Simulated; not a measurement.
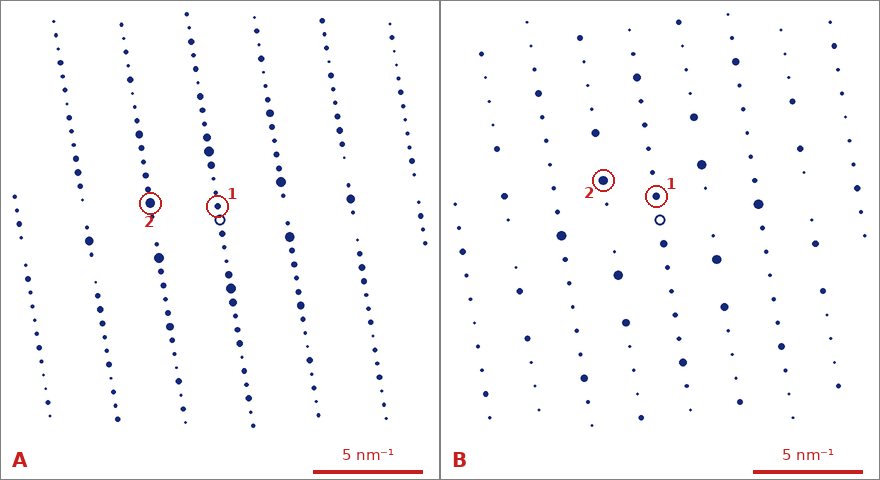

Kinematic electron diffraction patterns (200 kV, B = 0.5 Å², same scale) along [100] of the run's own cell, for the start and the end of one relaxation of VPbI with the program, DFT, PAW plane waves, pbesol. k mesh 6×6×4. The start is a generated model structure, and the relaxation ends in the nearest stationary point of its symmetry, not necessarily the ground state. Spot 1 is 0 0 -1 and spot 2 is 0 1 -2 in both.

Start structure:

```yaml
crystal:
  lattice:
    - [4.34612, 0.00000, 0.00000]
    - [0.00000, 4.34612, 0.00000]
    - [0.00000, 0.00000, 9.02579]
  atoms:
    - { symbol: Pb, position: [0.25000, 0.25000, 0.16392] }
    - { symbol: Pb, position: [0.75000, 0.75000, 0.83608] }
    - { symbol: I, position: [0.25000, 0.25000, 0.66297] }
    - { symbol: I, position: [0.75000, 0.75000, 0.33703] }
    - { symbol: V, position: [0.75000, 0.25000, 0.00000] }
    - { symbol: V, position: [0.25000, 0.75000, 0.00000] }
```

### Which pattern belongs to the start structure, and which to the relaxed one?

B is the start: its cell gives d(1) = 9.026 Å, d(2) = 3.130 Å and an angle of 46.1°. A is the relaxed structure, with d(1) = 15.614 Å (+73.0 %), d(2) = 3.019 Å (-3.6 %) and 67.3°.

### Name reflections whose intensity changes strongly on relaxation.

0 2 2 fades out of sight; 0 1 3 comes into sight; 0 1 -7 goes from 0.25 to 37 % of the strongest spot; 0 0 5 goes from 4.1 to 99 % of the strongest spot; 0 1 6 goes from 0.37 to 14 % of the strongest spot.

### What did the relaxation do to the structure and the energy?

The volume changed by -1.9 % to 27.88 Å³ an atom; with the mean shift removed, the atoms moved by up to 0.68 Å relative to the cell; the space group stayed P4/nmm (No. 129); the free energy fell by 560 meV an atom. Relaxed cell: a = 3.273 Å, b = 3.273 Å, c = 15.614 Å, α = 90.00°, β = 90.00°, γ = 90.00°.

Run time: the run behind this (6 atoms in its input) took 8.1 min of wall time on 2 threads of Arm Neoverse V1, with a peak memory of 0.62 GiB. Command: `dft run input.yaml --threads 2 --pin off --max-ram 2560MiB --backend cpu --events-out ev --progress --plain --runs-dir out`. The host was shared with other jobs. The program was a development build.
